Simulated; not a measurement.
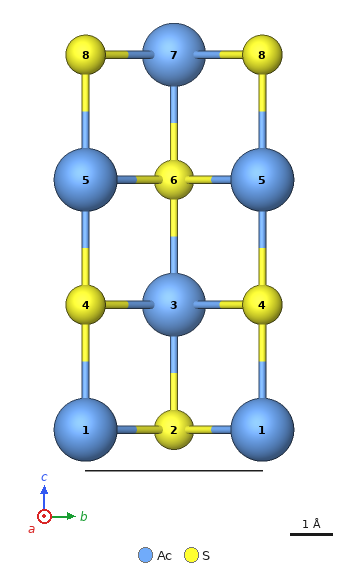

This is the input geometry for a relaxation of a slab of composition AcS (cut from the Fm-3m phase). A ball-and-stick model of the 2 × 1 repeat of the cell, outlined in the plane, without the vacuum, seen along the a axis.

The slab is the (1 0 0) face of AcS.

Method: DFT PBE, scalar-relativistic, plane waves, PAW.

Input file:
```yaml
crystal:
  lattice:
    - [4.3067911036, 0.0, 0.0]
    - [0.0, 4.3067911036, 0.0]
    - [0.0, 0.0, 24.1360835835]
  atoms:
    - { symbol: Ac, position: [0.0, 0.0, 0.3107380688] }
    - { symbol: S, position: [0.5, 0.5, 0.3107380688] }
    - { symbol: Ac, position: [0.5, 0.5, 0.4369126896] }
    - { symbol: S, position: [0.0, 0.0, 0.4369126896] }
    - { symbol: Ac, position: [0.0, 0.0, 0.5630873104] }
    - { symbol: S, position: [0.5, 0.5, 0.5630873104] }
    - { symbol: Ac, position: [0.5, 0.5, 0.6892619312] }
    - { symbol: S, position: [0.0, 0.0, 0.6892619312] }
basis:
  ecutwfc: 600
  ecutrho_ratio: 5
kpoints:
  mp_grid: { grid: [8, 8, 1] }
hamiltonian:
  xc: pbe
scf:
  occupations: { method: gaussian, width: 0.1 }
output:
  forces: true
  eigenvalues: true
  write_density: true
  write_potential: true
  elf: true
  volumetric_format: npy
relax:
  adjacent_minimum: "off"
  f_tol: 0.02
  max_steps: 60
efield:
  axis: 3
  dipole_correction: true
  ramp_width: 0.04
```

Run as
```bash
dft run input.yaml --threads 2 --pin off --max-ram 5632MiB --backend cpu --events-out ev --progress --plain --runs-dir out
```

### What does the optimiser find from here?

Over 3 geometry steps the energy falls by 0.180 eV per cell of the calculation. Largest force component: 0.79 eV/Å at the start, 0.0076 eV/Å at the end. The largest moves relative to the structure's centre, 0.16 Å, are those of Ac1 and Ac7. Ac1 goes along the normal (+c). Largest moves by element: Ac 0.16 Å, S 0.10 Å. The cell doesn't change. Some distances before and after: Ac1–S4 3.045 → 2.908 Å, Ac5–S8 3.045 → 3.139 Å, Ac3–S6 3.045 → 3.030 Å, Ac1–S2 3.045 → 3.056 Å. Bond angles that change, for instance: S2–Ac1–S2 180.0° → 170.3°, Ac1–S2–Ac1 180.0° → 170.3°, S2–Ac1–S4 90.0° → 94.8°.

The structure at the end:

```
CELL_PARAMETERS angstrom
4.30679 0.00000 0.00000
0.00000 4.30679 0.00000
0.00000 0.00000 24.13608
ATOMIC_POSITIONS crystal
Ac 0.00000 0.00000 0.31730
S 0.50000 0.50000 0.30663
Ac 0.50000 0.50000 0.43669
S 0.00000 0.00000 0.43777
Ac 0.00000 0.00000 0.56331
S 0.50000 0.50000 0.56223
Ac 0.50000 0.50000 0.68270
S 0.00000 0.00000 0.69337
```

The end point in the same view:

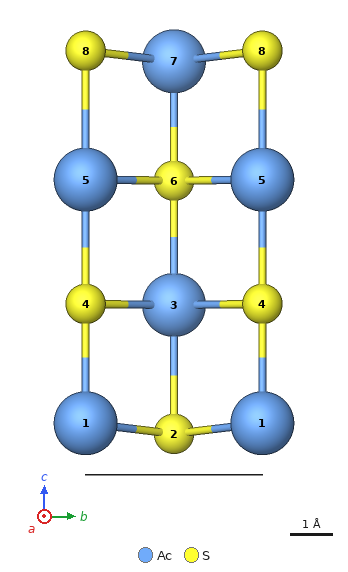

Time and hardware: the PBE relaxation behind this (8 atoms in its input) took 7 min (wall time) on 2 threads of Arm Neoverse N1, with a peak memory of 1.7 GiB. The host was shared, so the time is rough. The program was a development build.
